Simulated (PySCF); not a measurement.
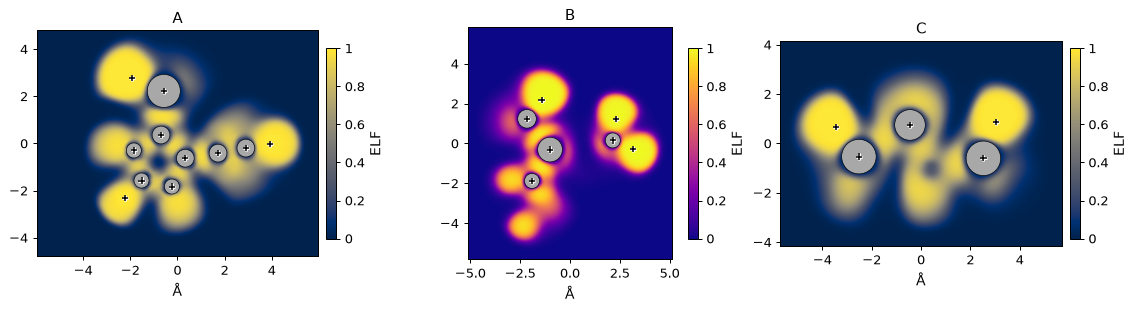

The ELF of 3 systems, each on a plane through atoms (crosses mark nuclei in the plane; grey discs cover the cores).

Level of theory: PBE0/pcSseg-1, SCF density, gas phase, non-relativistic (PySCF 2.14.0).

System 1: C$_{7}$H$_{12}$BP (SMILES [BH3-][P+]1(C=C)C=CCC=C1), the plane of atoms B1, P2 and C3. Geometry: GFN2-xTB.

```json
{"atom": "B", "x (Å)": "1.3303", "y (Å)": "1.8130", "z (Å)": "-1.1707"}
{"atom": "P", "x (Å)": "0.6636", "y (Å)": "0.3861", "z (Å)": "-0.0591"}
{"atom": "C", "x (Å)": "1.9708", "y (Å)": "-0.4914", "z (Å)": "0.8418"}
{"atom": "C", "x (Å)": "2.0597", "y (Å)": "-1.8038", "z (Å)": "0.9830"}
{"atom": "C", "x (Å)": "-0.4631", "y (Å)": "0.8461", "z (Å)": "1.2704"}
{"atom": "C", "x (Å)": "-1.7681", "y (Å)": "0.6173", "z (Å)": "1.2145"}
{"atom": "C", "x (Å)": "-2.4834", "y (Å)": "-0.0744", "z (Å)": "0.0966"}
{"atom": "C", "x (Å)": "-1.6320", "y (Å)": "-0.9671", "z (Å)": "-0.7504"}
{"atom": "C", "x (Å)": "-0.3109", "y (Å)": "-0.9010", "z (Å)": "-0.8535"}
{"atom": "H", "x (Å)": "1.9335", "y (Å)": "2.5084", "z (Å)": "-0.4112"}
{"atom": "H", "x (Å)": "0.3631", "y (Å)": "2.3302", "z (Å)": "-1.6349"}
{"atom": "H", "x (Å)": "2.0227", "y (Å)": "1.2695", "z (Å)": "-1.9751"}
{"atom": "H", "x (Å)": "2.7344", "y (Å)": "0.1686", "z (Å)": "1.2376"}
{"atom": "H", "x (Å)": "2.8849", "y (Å)": "-2.2667", "z (Å)": "1.5016"}
{"atom": "H", "x (Å)": "1.3111", "y (Å)": "-2.4706", "z (Å)": "0.5866"}
{"atom": "H", "x (Å)": "-0.0183", "y (Å)": "1.3648", "z (Å)": "2.1102"}
{"atom": "H", "x (Å)": "-2.4069", "y (Å)": "0.9455", "z (Å)": "2.0259"}
{"atom": "H", "x (Å)": "-2.9384", "y (Å)": "0.6876", "z (Å)": "-0.5501"}
{"atom": "H", "x (Å)": "-3.3125", "y (Å)": "-0.6588", "z (Å)": "0.5093"}
{"atom": "H", "x (Å)": "-2.1816", "y (Å)": "-1.7162", "z (Å)": "-1.3090"}
{"atom": "H", "x (Å)": "0.2322", "y (Å)": "-1.5702", "z (Å)": "-1.5092"}
```

System 2: C$_{4}$H$_{5}$N$_{3}$Si (SMILES C#Cc1n[nH]nc1[SiH3]), the plane of atoms N6, N5 and H10. Geometry: GFN2-xTB.

```yaml
atoms:
  - { symbol: C, position_ang: [-1.6592, -2.3830, 0.3353] }
  - { symbol: C, position_ang: [-0.6937, -1.6845, 0.1908] }
  - { symbol: C, position_ang: [0.4154, -0.8412, 0.0210] }
  - { symbol: N, position_ang: [1.6708, -1.2679, -0.0660] }
  - { symbol: N, position_ang: [2.3738, -0.1691, -0.2151] }
  - { symbol: N, position_ang: [1.6800, 0.9476, -0.2320] }
  - { symbol: C, position_ang: [0.4161, 0.5784, -0.0847] }
  - { symbol: Si, position_ang: [-1.0098, 1.7903, -0.0390] }
  - { symbol: H, position_ang: [-2.4957, -3.0025, 0.4618] }
  - { symbol: H, position_ang: [3.3781, -0.1857, -0.3098] }
  - { symbol: H, position_ang: [-1.6948, 1.6289, 1.2463] }
  - { symbol: H, position_ang: [-1.9205, 1.4535, -1.1365] }
  - { symbol: H, position_ang: [-0.4648, 3.1356, -0.1898] }
```

System 3: H$_{7}$P$_{3}$Si$_{2}$, the plane of atoms P2, Si1 and H7. Geometry: GFN2-xTB, normal-mode sample at 1000 K.

```tsv
atom	x (Å)	y (Å)	z (Å)
Si	2.6890	0.0841	0.1231
P	0.4468	0.7241	0.8258
P	-0.3197	1.4957	-1.1774
P	-0.1518	-0.6723	-0.6619
Si	-2.2247	-1.0581	0.2155
H	2.3339	-1.3341	1.1361
H	3.3754	1.3245	0.6552
H	3.0562	-0.5977	-1.4361
H	-1.7303	1.4700	-0.7826
H	-3.2021	-1.2589	-1.0060
H	-2.4575	-2.4223	0.7157
H	-2.9904	0.0982	0.9141
```

### Which map belongs to which system?

Panel A is system 2, C$_{4}$H$_{5}$N$_{3}$Si: the plane holds C, N, Si and H. C–C (1.20 Å): the ELF peaks at about 0.85 between the atoms; a short, multiple covalent bond. Panel B is system 1, C$_{7}$H$_{12}$BP: the plane holds B, P, C and H. C–P (1.81 Å): the ELF peaks at about 0.95 between the atoms; localised, covalent bonding. Panel C is system 3, H$_{7}$P$_{3}$Si$_{2}$: the plane holds Si, P and H.

Cost: 3 timed runs behind this (PBE0/pcSseg-1 NMR shielding; inputs of 12 to 21 atoms) took 78 s to 2.6 min of wall time each, on one thread (processor not recorded).
